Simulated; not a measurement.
# States across C₂ alkane, methyl sulfide ends, between Au electrodes

The density of states of C₂ alkane, methyl sulfide ends, between Au electrodes, layer by layer along the current (PBE). Dotted lines bound the molecule, the dashed one is the Fermi level; the scale's end colour stands for higher values too. Spin–orbit coupling is left out.

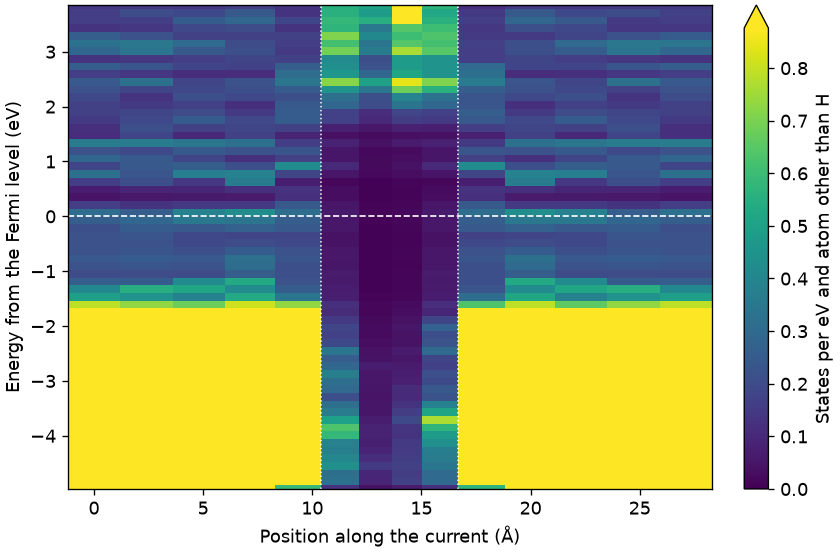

Within 0.15 eV of the Fermi level the electrodes' full layers have 0.28 to 0.39 states per eV and atom. In the molecule's layers it is about 0.057 (C/S) and 0.0098 to 0.016 (C), counted for each atom other than hydrogen. How many electrons get through, the map alone doesn't tell. Semilocal functionals put a molecule's levels too close to the Fermi level, which as a rule makes such junctions conduct too well.

Unless a measurement is named, the values are calculated.

Cost of the run (SCF, transmission and DOS, PBE, H5Au37C2S, 90 atoms, k-mesh 4×4×1, cutoff 420 eV): 3.6 min of wall time on 1 × NVIDIA GB200 (shared by up to 2 runs) with 16 threads of Arm Neoverse V2, shared host.
